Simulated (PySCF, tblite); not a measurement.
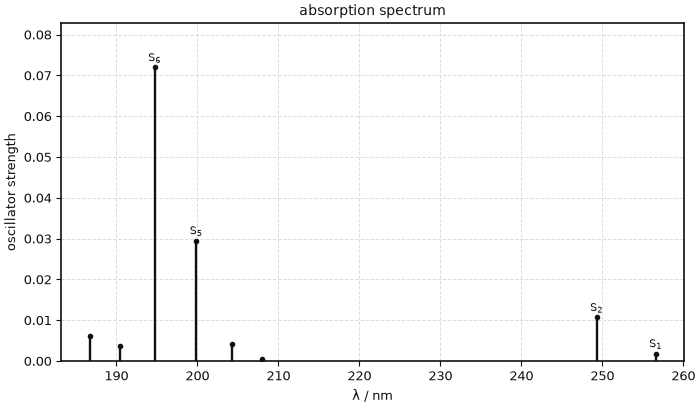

Computed absorption of C₄H₁₂AlNO, SMILES C[N]1CC[O+](C)[AlH2-]1, singlet. Vertical TDDFT excitations, CAM-B3LYP/def2-SVPD, PySCF, at a GFN2-xTB geometry (a minimum by its frequencies), gas phase. Only the first 8 singlet excitations are included.

Which of the computed transitions is the brightest, and what character does the calculation give it?

Answer. S6 at 6.37 eV (195 nm), f = 0.072, mainly HOMO → LUMO+5 (79 %).

Where is the lowest singlet, and is it bright?

Answer. S1 lies at 4.83 eV (257 nm) with f = 0.002, mainly HOMO → LUMO+1 (70 %); it is dark or nearly so.

List the transitions behind the spectrum.

Answer.
| state | E (eV) | λ (nm) | f | main character |
| --- | --- | --- | --- | --- |
| S1 | 4.83 | 257 | 0.002 | HOMO → LUMO+1 (70 %) |
| S2 | 4.97 | 249 | 0.011 | HOMO → LUMO (52 %) |
| S3 | 5.96 | 208 | 0.001 | HOMO → LUMO+2 (42 %) |
| S4 | 6.07 | 204 | 0.004 | HOMO → LUMO+4 (58 %) |
| S5 | 6.20 | 200 | 0.030 | HOMO → LUMO+3 (45 %) |
| S6 | 6.37 | 195 | 0.072 | HOMO → LUMO+5 (79 %) |
| S7 | 6.51 | 190 | 0.004 | HOMO → LUMO+7 (55 %) |
| S8 | 6.64 | 187 | 0.006 | HOMO−1 → LUMO+1 (46 %) |

Caveats: the tight-binding geometry is rougher than a DFT one and adds to the error; one conformer of a flexible molecule; core orbitals are frozen in the response.

Wall-clock times with 19 atoms in the input: TDDFT CAM-B3LYP/def2-SVPD in PySCF, 93 s, on one thread of Arm Neoverse N1. Each time covers all that its run computed. The hosts were shared, so the times are rough.
